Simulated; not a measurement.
# Amorphous silicon: ring sizes

Amorphous silicon at 2.27 g/cm³. 114 atoms were melted at 3500 K with Tersoff's potential (1989) and cooled to 700 K at 10 K/ps, then annealed at 1200 K for 20 ps. After that the atoms were relaxed with LDA in the fixed cell. The density is an input, not a result. At this density LDA finds a pressure of −2.6 GPa: the cell would rather shrink.

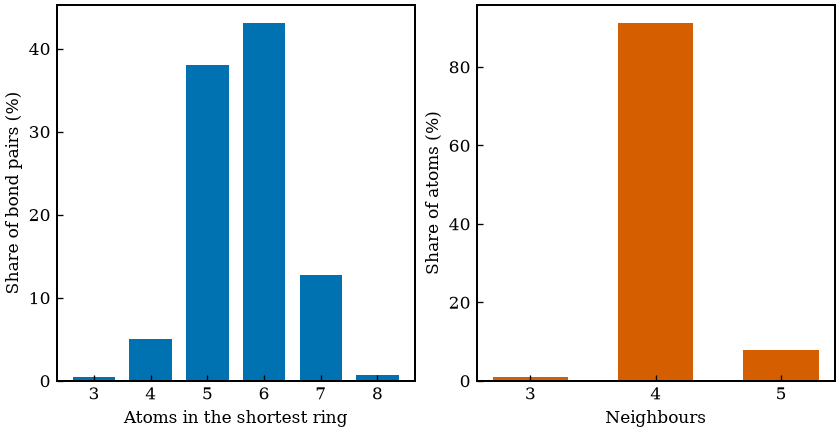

For every two bonds that meet at an atom, the left panel takes the smallest closed loop of bonds that runs through both. In crystalline silicon, germanium and diamond this is always a ring of six. Here 43 % of the pairs close in six atoms, 38 % in five and 13 % in seven. 91 % of the atoms have four neighbours, 8 % five and 1 % three. Odd rings can't occur in a diamond lattice, so they measure how far the network is from a crystal.

Unless a measurement is named, the values are calculated.

The run (relaxation of atoms, LDA, Si, 114 atoms, k-mesh 1×1×1, cutoff 420 eV) took 74 s on 4 threads of Intel Xeon Platinum 8559C (Emerald Rapids), shared host.
